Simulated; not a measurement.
# What ZrPbO3 (model cell, started as cubic perovskite with Zr in the octahedra) distorts into

Which phase does ZrPbO3 (model cell, started as cubic perovskite with Zr in the octahedra) fall into along its unstable mode, and how much energy does it gain?

Calculated with an electronic-structure code; DFT PBEsol, scalar-relativistic, plane waves, PAW; PAW set soft_1.

## Step 1: Set-up

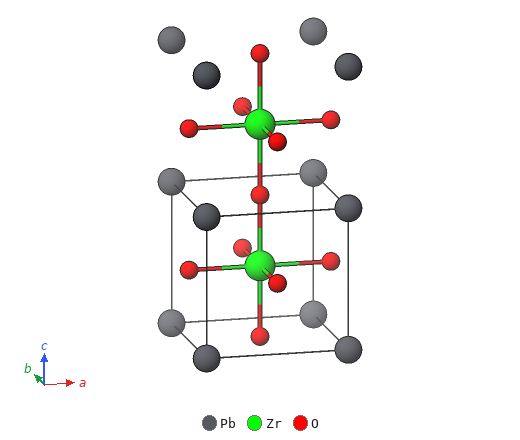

The starting structure, seen slightly off an axis (lead dark grey, zirconium green, oxygen red). 1×1×2 cells are drawn. Some periodic images of atoms are drawn too.

Structure file:

```cif
data_structure
_symmetry_space_group_name_H-M 'Pm-3m'
_symmetry_Int_Tables_number 221
_cell_length_a 4.1411
_cell_length_b 4.1411
_cell_length_c 4.1411
_cell_angle_alpha 90.000
_cell_angle_beta 90.000
_cell_angle_gamma 90.000
_cell_volume 71.02
loop_
_atom_site_label
_atom_site_type_symbol
_atom_site_symmetry_multiplicity
_atom_site_Wyckoff_symbol
_atom_site_fract_x
_atom_site_fract_y
_atom_site_fract_z
_atom_site_occupancy
Pb1 Pb 1 a 0.00000 0.00000 0.00000 1
Zr1 Zr 1 b 0.50000 0.50000 0.50000 1
O1 O 3 c 0.50000 0.50000 0.00000 1
```

## Step 2: Phonons on a q mesh

The cell comes from relaxations at this level that are not shown. Stability and thermal properties need the whole zone. Linear response on a 2×2×2 q mesh gives force constants as far as a supercell of that size would, and the tensors from the zone-centre run are typed in so that the long-range dipole term is interpolated apart.

File input.yaml:

```yaml
crystal:
  lattice:
    - [4.1411122054, 0.0, 0.0]
    - [0.0, 4.1411122054, 0.0]
    - [0.0, 0.0, 4.1411122054]
  atoms:
    - { symbol: Pb, position: [0.0, 0.0, 0.0] }
    - { symbol: Zr, position: [0.5, 0.5, 0.5] }
    - { symbol: O, position: [0.5, 0.5, 0.0] }
    - { symbol: O, position: [0.5, 0.0, 0.5] }
    - { symbol: O, position: [0.0, 0.5, 0.5] }
kpoints:
  mp_grid: { grid: [12, 12, 12] }
hamiltonian:
  xc: pbesol
  pseudopotentials: { kind: paw, paw: { folder: soft_1 }, xc_functional: pbe }
scf:
  occupations: { method: fixed }
output:
  eigenvalues: true
phonons:
  method: dfpt
  qmesh: [2, 2, 2]
  temperatures: { t_max: 1000, t_step: 50 }
  qpath:
    path:
      - [[0.0, 0.0, 0.0], [0.0, 0.5, 0.0], [0.5, 0.5, 0.0], [0.0, 0.0, 0.0], [0.5, 0.5, 0.5], [0.0, 0.5, 0.0]]
      - [[0.5, 0.5, 0.5], [0.5, 0.5, 0.0]]
    npoints: 10
  non_analytic_term:
    high_frequency_dielectric_tensor: [[6.951, 0.0, 0.0], [0.0, 6.951, 0.0], [0.0, 0.0, 6.951]]
    born_effective_charges:
      - { species: Pb, tensor: [[3.9139, 0.0, 0.0], [0.0, 3.9139, 0.0], [0.0, 0.0, 3.9139]] }
      - { species: Zr, tensor: [[5.9277, 0.0, 0.0], [0.0, 5.9277, 0.0], [0.0, 0.0, 5.9277]] }
      - { species: O, tensor: [[-2.4705, 0.0, 0.0], [0.0, -2.4705, 0.0], [0.0, 0.0, -4.9006]] }
      - { species: O, tensor: [[-2.4705, 0.0, 0.0], [0.0, -4.9006, 0.0], [0.0, 0.0, -2.4705]] }
      - { species: O, tensor: [[-4.9006, 0.0, 0.0], [0.0, -2.4705, 0.0], [0.0, 0.0, -2.4705]] }
    source: "zone-centre run at this cell"
```

On the command line:

```console
$ dft run input.yaml --threads 8 --pin off --max-ram 16384MiB --backend cpu --events-out ev --progress --plain --runs-dir out
```

Numbers of over 12 decimals in the logs are rounded to 6 here.

The program printed:

```text
Engine: dft, aarch64-unknown-linux-gnu
Pseudopotentials: kind: paw
Pseudopotential: Pb, paw, valence charge 14, recommended cutoff 420 eV (normal), soft_1/Pb.paw
Pseudopotential: Zr, paw, valence charge 12, recommended cutoff 420 eV (normal), soft_1/Zr.paw
Pseudopotential: O, paw, valence charge 6, recommended cutoff 420 eV (normal), soft_1/O.paw
Functional definition: PBEsol
  exchange = pbesol_x
  correlation = pbesol_c
Crystal: 5 atoms, lattice volume = 71.015 Å³
Basis set: ecut = 420 eV, 1357 PW (Γ), exchange–correlation on 60×60×60 points (8 copies of the dense FFT grid, shifted against one another)
Bands: 27, of which v1, the nominal top of the filled ones, is band 22 counted from 1 (21 counted from 0)
Symmetry: 48 space group operations
k-points: 84 of 1728
Non-local potential: Pb, projectors of the file, l = 0: 2, l = 1: 2, l = 2: 2, l = 3: 1
Non-local potential: Zr, projectors of the file, l = 0: 3, l = 1: 2, l = 2: 2, l = 3: 1
Non-local potential: O, projectors of the file, l = 0: 2, l = 1: 2, l = 2: 1
PAW form: soft (Blöchl's): semilocal exchange-correlation on the pseudo side does not see the compensation charge
PAW frozen core: Pb, regenerated for the run's functional, and the local potential with it (the file was generated under x = pbe(κ = 0.804, μ = 0.219515), c = pbe(β = 0.066725))
PAW frozen core: Zr, regenerated for the run's functional, and the local potential with it (the file was generated under x = pbe(κ = 0.804, μ = 0.219515), c = pbe(β = 0.066725))
PAW frozen core: O, regenerated for the run's functional, and the local potential with it (the file was generated under x = pbe(κ = 0.804, μ = 0.219515), c = pbe(β = 0.066725))
PAW one-centre angular grid: Pb, 590 points (default); XC on 64 Gauss nodes
PAW one-centre angular grid: Zr, 590 points (default); XC on 64 Gauss nodes
PAW one-centre angular grid: O, 110 points (default); XC on 64 Gauss nodes
Initial density: superposition of atomic densities (chi_scale 0.1, normalization cell, long waves kept (reshape's long-wave potential 0.00 eV rms))
Initial wavefunctions: pseudopotential atomic-orbital guess
Functional: x = pbesol(κ = 0.804, μ = 0.123457), c = pbesol(β = 0.046)
SCF iter   1: F=—  HF=-17574.414786 eV  |F-HF|=—  |Δ(HF+E_count)|=         —  Δρ=5.49e-2  dr2=3.89e0  ethr=3.10e-3  ⟨swp⟩=4.5  Hψ=8861  notcnv=0  defer=202
preconditioner: auto → Resta (q_TF=auto, 2.519 Å⁻¹)  ε∞=4.4  [insulator: Δε(μ)=2.444 eV  Ē_g=15.576 eV  n_scr=18 (ndim 8)  ℏωp=28.6 eV  f_vac=0.000  ε∞_Penn≈4.4]
SCF iter   2: F=—  HF=-17573.481029 eV  |F-HF|=—  |Δ(HF+E_count)|=   9.34e-1  Δρ=3.20e-2  dr2=1.16e0  ethr=3.10e-3  ⟨swp⟩=3.0  Hψ=4295  notcnv=0  defer=179
SCF iter   3: F=—  HF=-17573.111520 eV  |F-HF|=—  |Δ(HF+E_count)|=   3.70e-1  Δρ=1.50e-2  dr2=1.77e-1  ethr=2.64e-3  ⟨swp⟩=3.2  Hψ=4337  notcnv=0  defer=197
SCF iter   4: F=—  HF=-17573.072233 eV  |F-HF|=—  |Δ(HF+E_count)|=   3.93e-2  Δρ=4.62e-3  dr2=8.97e-3  ethr=4.03e-4  ⟨swp⟩=2.8  Hψ=3841  notcnv=0  defer=238
SCF iter   5: F=—  HF=-17573.071598 eV  |F-HF|=—  |Δ(HF+E_count)|=   6.35e-4  Δρ=7.39e-4  dr2=3.99e-4  ethr=2.04e-5  ⟨swp⟩=2.0  Hψ=3450  notcnv=0  defer=242
SCF iter   6: F=—  HF=-17573.071728 eV  |F-HF|=—  |Δ(HF+E_count)|=   1.30e-4  Δρ=1.66e-4  dr2=1.93e-5  ethr=9.07e-7  ⟨swp⟩=3.3  Hψ=4263  notcnv=0  defer=240
SCF iter   7: F=—  HF=-17573.071729 eV  |F-HF|=—  |Δ(HF+E_count)|=   8.21e-7  Δρ=4.06e-5  dr2=1.28e-6  ethr=4.38e-8  ⟨swp⟩=2.1  Hψ=3137  notcnv=0  defer=197
SCF iter   8: F=—  HF=-17573.071731 eV  |F-HF|=—  |Δ(HF+E_count)|=   2.46e-6  Δρ=5.46e-6  dr2=2.31e-8  ethr=2.92e-9  ⟨swp⟩=2.0  Hψ=3018  notcnv=0  defer=95
SCF iter   9: F=—  HF=-17573.071731 eV  |F-HF|=—  |Δ(HF+E_count)|=   1.41e-8  Δρ=1.28e-6  dr2=1.19e-9  ethr=5.24e-11  ⟨swp⟩=2.1  Hψ=3459  notcnv=0  defer=95
SCF iter  10: F=—  HF=-17573.071731 eV  |F-HF|=—  |Δ(HF+E_count)|=  4.47e-10  Δρ=1.38e-7  dr2=1.11e-11  ethr=2.70e-12  ⟨swp⟩=2.0  Hψ=3257  notcnv=0  defer=95
SCF iter  11: F=-17573.071731 eV  HF=-17573.071731 eV  |F-HF|=3.64e-12  |Δ(HF+E_count)|=  7.28e-12  Δρ=2.18e-8  dr2=1.84e-13  ethr=1.00e-12  ⟨swp⟩=11.3  Hψ=12652  notcnv=0
SCF 1 converged in 11 iterations: F = -17573.071731 eV  dr2 = 1.84e-13
  greatest PAW one-centre occupation: 0.997 electrons in one spin orbital (limit 2), on the Zr atom at site 1 (counted from 0), in its partial waves of l = 0
NSCF: frozen V_eff on 84 k-points
NSCF: frozen V_eff on 343 k-points
DFPT response loops at q = (0, 0, 0) (fractional): preconditioner auto → none (the input reference at scf.mixing.eps_inf says where Resta's filter doesn't serve); β = 0.50; Broyden in place of MSR1
NSCF: frozen V_eff on 686 k-points
DFPT response loops at q = (0, 0, -0.5) (fractional): preconditioner auto → Resta (q_TF=auto, 2.519 Å⁻¹)  ε∞=5.1 (no band partly filled); β = 1.00, the filter's whole step (`scf.mixing.beta` (0.50) is not read by the response loops at its default; to damp them type it under 1.00, their step now; it binds the ground state too); Broyden in place of MSR1
NSCF: frozen V_eff on 686 k-points
DFPT response loops at q = (0, -0.5, -0.5) (fractional): mixed as the last ones told, above
NSCF: frozen V_eff on 686 k-points
DFPT response loops at q = (-0.5, -0.5, -0.5) (fractional): mixed as the last ones told, above
SCF converged after 11 iterations
Free energy (F): -17573.071731 eV
Harris-Foulkes:  -17573.071731 eV  (|F-HF|=3.64e-12)
Internal energy: -17573.071731 eV  (E = F + TS)
E sigma→0 (E₀):  -17573.071731 eV
Fermi energy:    9.665048 eV
--- Per-component energies (eV) ---
  E_band       = -118.107792
  E_kinetic    = 1111.897534
  E_local      = -2420.874851  (includes V_loc(G=0)·N_el)
  E_nonlocal   = 538.296815
  E_hartree    = 867.556448
  E_xc         = -572.604970
  E_vxc        = -595.721781  (∫ρ·V_xc dr)
  E_paw        = -13617.972314  (= ΣΔE_a)
  E_vpaw       = -486.820727  (= ΣTr[D̂ρ^β])
  E_aug_tail   = 0.002322  (compensation charges beyond the density's cutoff)
  E_ewald      = -3479.706471
  E_core_change = 0.333755  (= ΣΔE_core)
  E_smearing   = -0.000000  (= −TS)
  E_closure    = 0.000000  (closes the sum)
  Σ components = -17573.071731   (vs F -17573.071731, Δ=0.00e0)
--- Band table (eV; the first three rows and the last of 84) ---
  k-point 0: bands = [... 18 lower, 8.6315, 9.2831, 9.2831, 9.2831, 13.3660, 13.3660, 13.3660, 16.1539, ... 1 higher]
  k-point 1: bands = [... 18 lower, 8.6141, 9.0764, 9.2672, 9.2672, 13.3690, 13.5115, 13.5115, 15.7179, ... 1 higher]
  k-point 2: bands = [... 18 lower, 8.5667, 8.6743, 9.2416, 9.2416, 13.3772, 13.8871, 13.8871, 14.8380, ... 1 higher]
  k-point 83: bands = [... 18 lower, 6.1212, 9.6395, 9.6395, 9.6395, 15.3551, 15.3551, 15.3551, 16.9524, ... 1 higher]
--- Phonons (Γ-DFPT): 4 representative perturbations + reference (Σ response iterations 13) ---
  ASR residual: 6.103e-5 → 0.000e0 eV/Å²; symmetrization residual: 2.808e-6 eV/Å²
  ASR residual per site (eV/Å²): 1.45e-6 6.10e-5 1.78e-5 1.78e-5 1.78e-5
  Γ frequencies (cm⁻¹): -134.27 -134.27 -134.27 0.00 0.00 0.00 70.40 70.40 70.40 153.94 153.94 153.94 548.92 548.92 548.92
--- Phonons (arbitrary-q DFPT): 4 irreducible q on the 2×2×2 mesh ---
  q = [0.0000, 0.0000, 0.0000] (star 1, of the zone-centre solve; hermiticity 3.60e-7, symmetrization 1.33e-12): -134.27 -134.27 -134.27 0.00 0.00 0.00 70.40 70.40 70.40 153.94 153.94 153.94 548.92 548.92 548.92
  q = [0.0000, 0.0000, -0.5000] (star 3, 9 solved perturbations in 2646 linear systems a pass and spin channel, the states on 343 of 1728 k-point pairs; hermiticity 1.98e-7, symmetrization 1.38e-13): -54.79 -54.79 53.57 53.57 90.47 129.55 139.42 139.42 194.84 194.84 206.18 379.12 543.69 543.69 748.35
  q = [0.0000, -0.5000, -0.5000] (star 3, 9 solved perturbations in 2646 linear systems a pass and spin channel, the states on 343 of 1728 k-point pairs; hermiticity 1.69e-7, symmetrization 3.07e-14): -176.81 -89.62 -89.62 -15.83 117.08 142.43 142.43 212.01 212.01 308.38 308.38 352.23 537.17 601.83 803.56
  q = [-0.5000, -0.5000, -0.5000] (star 1, 4 solved perturbations in 931 linear systems a pass and spin channel, the states on 343 of 1728 k-point pairs; hermiticity 1.39e-7, symmetrization 7.26e-13): -182.42 -182.42 -182.42 -52.05 -52.05 -52.05 294.98 294.98 294.98 297.36 297.36 297.36 591.70 591.70 834.01
  sum rule: each row above includes the acoustic sum rule's correction from the zone centre's row sums; it moved no ω² by more than (0.55 cm⁻¹)²
  mesh force constants: q→R imaginary residual 1.23e-17; ASR residual 6.103e-5 → 0.000e0 eV/Å²; symmetrization residual 1.599e-14 eV/Å²
  interpolated dispersion: 63 rows × 15 modes
  density of states and harmonic sums: on the 16×16×16 q-mesh, interpolated from the force constants of a 2×2×2 supercell (with the dipole–dipole term of supplied tensors)
  largest difference from the sums on the solved wave vectors: F 1.69e-2 eV, S 2.55e-5 and C_V 6.27e-6 eV/K
  zero-point energy: 0.215768 eV/cell   skipped modes (ω ≤ 0): 616, of them read as no rigid motion or as one in doubt: 613 (3.728e0 modes/cell left out, lowest -182.42 cm⁻¹)   left out of the sums: 2.49e-1 of the cell's modes: C_V's classical limit lies that fraction below 3 k_B per atom; for a crystal, a wire or a layer, F and S can be off by more, and a phonons.interpolated_qmesh denser along its periods is the remedy for the sampling
```

Wall time 2.7 min (8 threads of Arm Neoverse V2, shared host); peak memory 1.8 GiB; 20 min of CPU time.

The column dr2 measures how far the density is from self-consistency, as an energy; F and HF (Harris–Foulkes) agree once it is small.

This step gave:

* gap on the k-mesh: 2.340 eV
* volume per atom: 14.20 Å³
* sum-rule residual before enforcement: 6.10e-5 eV/Å²
* lowest frequency on the path: -182.4 cm⁻¹
* point group: m-3m
* highest frequency on the path or at a solved wavevector: 834.0 cm⁻¹
* highest optical mode at the zone centre (no LO-TO term): 548.9 cm⁻¹
* lowest optical zone-centre mode: -134.3 cm⁻¹
* lowest mode on the q mesh (acoustic modes at Γ apart): -182.4 cm⁻¹

Frequencies (cm⁻¹) solved at each irreducible wavevector; negative means imaginary. Frequencies by wavevector, by row:

| q in reciprocal lattice units | star | mode 1 | mode 2 | mode 3 | mode 4 | mode 13 | mode 14 | mode 15 |
| --- | --- | --- | --- | --- | --- | --- | --- | --- |
| 0 0 0 | 1 | -134.3 | -134.3 | -134.3 | 0 | 548.9 | 548.9 | 548.9 |
| 0 0 -0.5 | 3 | -54.8 | -54.8 | 53.6 | 53.6 | 543.7 | 543.7 | 748.4 |
| 0 -0.5 -0.5 | 3 | -176.8 | -89.6 | -89.6 | -15.8 | 537.2 | 601.8 | 803.6 |
| -0.5 -0.5 -0.5 | 1 | -182.4 | -182.4 | -182.4 | -52 | 591.7 | 591.7 | 834 |

Interpolated from a 2×2×2 q mesh, rough between the solved points, with the LO-TO term (at Γ the limit along the path; where Γ stands inside the path, tables give the limit on arrival). The phonon branches at the labelled points (cm⁻¹):

| point | branch 1 | branch 2 | branch 3 | branch 4 | branch 12 | branch 13 | branch 14 | branch 15 |
| --- | --- | --- | --- | --- | --- | --- | --- | --- |
| Γ | -134 | -134 | 0 | 0 | 323 | 549 | 549 | 684 |
| X | -55 | -55 | 54 | 54 | 379 | 544 | 544 | 748 |
| M | -177 | -90 | -90 | -16 | 352 | 537 | 602 | 804 |
| Γ | -134 | -134 | 0 | 0 | 323 | 549 | 549 | 684 |
| R | -182 | -182 | -182 | -52 | 297 | 592 | 592 | 834 |
| X | -55 | -55 | 54 | 54 | 379 | 544 | 544 | 748 |
| jump to R | -182 | -182 | -182 | -52 | 297 | 592 | 592 | 834 |
| M | -177 | -90 | -90 | -16 | 352 | 537 | 602 | 804 |

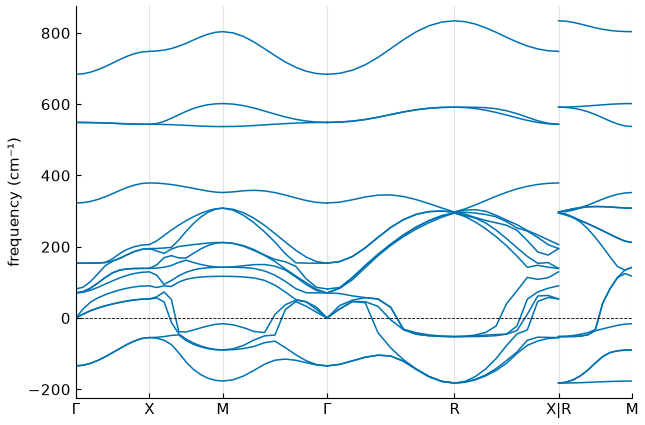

Phonon branches along the path.

Symmetry leaves 4 wavevectors to solve. The lowest mode among them, the acoustic zeros apart, lies at q = (-0.5, -0.5, -0.5) and is imaginary, 182.4i cm⁻¹, so the energy falls along it.

## Step 3: The mode frozen in, largest atomic shift 0 Å

The mode followed lies at q = (0, -0.5, -0.5) with frequency 176.8i cm⁻¹, one of the unstable modes though not the softest. At small amplitude the distorted cell has space group no. 127 by a symmetry search on the positions. The undistorted cell that holds it gives the zero of energy on the same k mesh.

System of this step: ZrPbO3 (model cell, started as cubic perovskite with Zr in the octahedra). It takes space group Pm-3m (No. 221, cubic). Conventional cell: a = 4.141 Å, b = 4.141 Å, c = 4.141 Å, α = 90.00°, β = 90.00°, γ = 90.00°. Nearest to Pb lie 12 O at 2.93 Å. Nearest to Zr lie 6 O at 2.07 Å. O has 2 Zr at 2.07 Å nearest. Nearest to O lie 2 Zr at 2.07 Å. Farther neighbours and most contacts between anions are not listed.

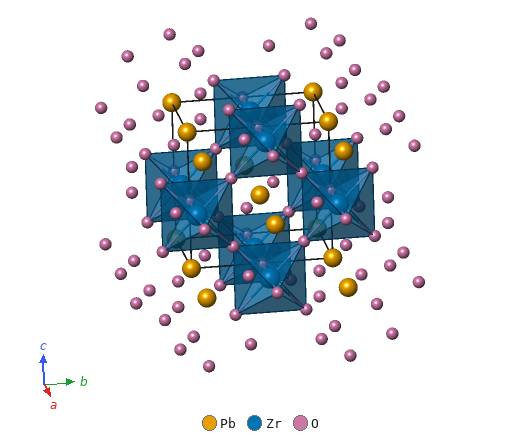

The cell of this step (lead orange, zirconium blue, oxygen pink). 2×1×1 cells are drawn. Some periodic images of atoms are drawn too.

File input.yaml:

```yaml
crystal:
  lattice:
    - [-4.1411122054, 0.0, 0.0]
    - [0.0, -4.1411122054, -4.1411122054]
    - [0.0, -4.1411122054, 4.1411122054]
  atoms:
    - { symbol: Pb, position: [0.0, 0.5, 0.5] }
    - { symbol: Pb, position: [0.0, 0.0, 0.0] }
    - { symbol: Zr, position: [0.5, 0.0, 0.5] }
    - { symbol: Zr, position: [0.5, 0.5, 0.0] }
    - { symbol: O, position: [0.5, 0.25, 0.25] }
    - { symbol: O, position: [0.5, 0.75, 0.75] }
    - { symbol: O, position: [0.5, 0.25, 0.75] }
    - { symbol: O, position: [0.5, 0.75, 0.25] }
    - { symbol: O, position: [0.0, 0.0, 0.5] }
    - { symbol: O, position: [0.0, 0.5, 0.0] }
kpoints:
  mp_grid: { grid: [8, 6, 6] }
hamiltonian:
  xc: pbesol
  pseudopotentials: { kind: paw, paw: { folder: soft_1 }, xc_functional: pbe }
scf:
  occupations: { method: gaussian, width: 0.02 }
output:
  forces: true
  stress: true
  eigenvalues: true
```

The program printed:

```text
[...]
Crystal: 10 atoms, lattice volume = 142.030 Å³
Basis set: ecut = 420 eV, 2729 PW (Γ), exchange–correlation on 60×80×80 points (8 copies of the dense FFT grid, shifted against one another)
Bands: 54, of which v1, the nominal top of the filled ones, is band 44 counted from 1 (43 counted from 0)
Symmetry: 32 space group operations
[...]
k-points: 50 of 288
[...]
k-point 0: bands = [... 40 lower, 9.2831, 9.2831, 9.2831, 9.6651, 13.3660, 13.3660, 13.3660, 13.9825, ... 4 higher]
  k-point 1: bands = [... 40 lower, 9.0229, 9.1076, 9.2480, 9.5558, 13.4945, 13.5351, 13.6427, 13.8731, ... 4 higher]
  k-point 2: bands = [... 40 lower, 8.9346, 8.9859, 9.1633, 9.2885, 13.4805, 13.8331, 13.9744, 14.0844, ... 4 higher]
  k-point 49: bands = [... 40 lower, 8.9132, 8.9132, 9.6651, 9.6651, 13.9825, 13.9825, 14.1133, 14.1133, ... 4 higher]
[key lines of the parts left out:]
SCF converged after 7 iterations
Free energy (F): -35146.143344 eV
Fermi energy:    10.834884 eV
P = ⅓ Tr σ = 0.0029 GPa (0.029 kbar)
```

It took 2.6 s on 8 threads; peak memory 0.79 GiB; 19 s of CPU time.

This step gave:

* pressure: 0.002907 GPa
* energy from the undistorted cell: 0 meV/atom

At this level the gap is 2.34 eV on the k-mesh of the self-consistent run, which can miss the band edges.

## Step 4: The mode frozen in, largest atomic shift 0.45 Å

The atoms are moved along the unstable eigenvector, the largest shift by 0.45 Å, with the cell fixed.

input.yaml, the sections that differ from step 3:

```yaml
crystal:
  lattice:
    - [-4.1411122054, 0.0, 0.0]
    - [0.0, -4.1411122054, -4.1411122054]
    - [0.0, -4.1411122054, 4.1411122054]
  atoms:
    - { symbol: Pb, position: [0.0, 0.5, 0.5] }
    - { symbol: Pb, position: [0.0, 0.0, 0.0] }
    - { symbol: Zr, position: [0.5, 0.0, 0.5] }
    - { symbol: Zr, position: [0.5, 0.5, 0.0] }
    - { symbol: O, position: [0.5, 0.1956667705, 0.1956667705] }
    - { symbol: O, position: [0.5, 0.8043332295, 0.8043332295] }
    - { symbol: O, position: [0.5, 0.3043332295, 0.6956667705] }
    - { symbol: O, position: [0.5, 0.6956667705, 0.3043332295] }
    - { symbol: O, position: [0.0, 0.0, 0.5] }
    - { symbol: O, position: [0.0, 0.5, 0.0] }
# kpoints, hamiltonian, scf, output: as in step 3
```

The program printed:

```text
[...]
Crystal: 10 atoms, lattice volume = 142.030 Å³
Basis set: ecut = 420 eV, 2729 PW (Γ), exchange–correlation on 60×80×80 points (8 copies of the dense FFT grid, shifted against one another)
Bands: 54, of which v1, the nominal top of the filled ones, is band 44 counted from 1 (43 counted from 0)
Symmetry: 16 space group operations
[...]
k-points: 50 of 288
[...]
k-point 0: bands = [... 40 lower, 9.0464, 9.1285, 9.1285, 9.3258, 13.1317, 13.1317, 13.4388, 14.1458, ... 4 higher]
  k-point 1: bands = [... 40 lower, 8.8315, 8.9672, 9.0187, 9.4592, 13.2388, 13.2529, 13.5882, 13.8938, ... 4 higher]
  k-point 2: bands = [... 40 lower, 8.7893, 8.9499, 9.2065, 9.5265, 13.4848, 13.5571, 13.5792, 13.7712, ... 4 higher]
  k-point 49: bands = [... 40 lower, 8.6833, 8.6833, 9.7569, 9.7569, 13.1226, 13.1226, 14.9327, 14.9327, ... 4 higher]
[key lines of the parts left out:]
SCF converged after 8 iterations
Free energy (F): -35146.418568 eV
Fermi energy:    11.106224 eV
P = ⅓ Tr σ = -2.5082 GPa (-25.082 kbar)
```

The job ended after 2.9 s (8 threads; peak memory 0.79 GiB).

Numbers from this step:

```
pressure                         : -2.508 GPa
gap on the k-mesh                : 1.998 eV
energy from the undistorted cell : -27.52 meV/atom
```

The energy, extrapolated to zero smearing, is -27.52 meV/atom against the undistorted cell.

The run ends at a pressure of -2.51 GPa, with forces up to 0.13 eV/Å.

(Part 1 of 2 ends here.)

[Logs are printed without paths, hosts, clocks, repeated set-up lines and the standing remarks that a program may print on its own settings, such as how far it seeks lower states.]

[Hosts, paths, dates, database ids (printed as entryN), source tags and the programs' standing remarks are cut or masked in the printed files.]
